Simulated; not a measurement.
# Te on Os(0001): the work function

The potential energy of an electron, averaged over planes parallel to the surface, for a clean slab of Os(0001) and one with Te on its upper face (r²SCAN). Zero is each slab's Fermi level.

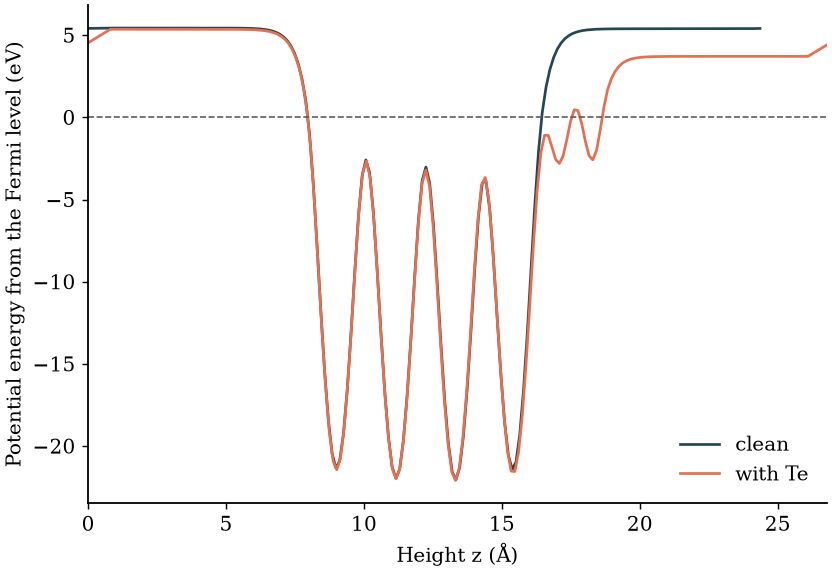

There is one Te atom to 13.0 Å² of surface. Te lowers the work function of the covered face from 5.39 to 3.71 eV; the bare lower face of the same slab stays at 5.36 eV. A drop means that the layer carries a dipole with its positive end outwards, of 0.12 e Å for each adsorbate. The slopes at the cell's edges are the counter-step of the dipole correction.

Values given without a source come from calculations.

Measured cost of the runs behind these results (r2SCAN, cutoff 500 eV), all on 4 threads of Arm Neoverse V1, shared host:

| run | formula | atoms | k-mesh | wall time |
| --- | --- | --- | --- | --- |
| relaxation of atoms | Os | 4 | 13×13×1 | 33 s |
| relaxation of atoms and DOS | TeOs8 | 18 | 7×7×1 | 13 min |
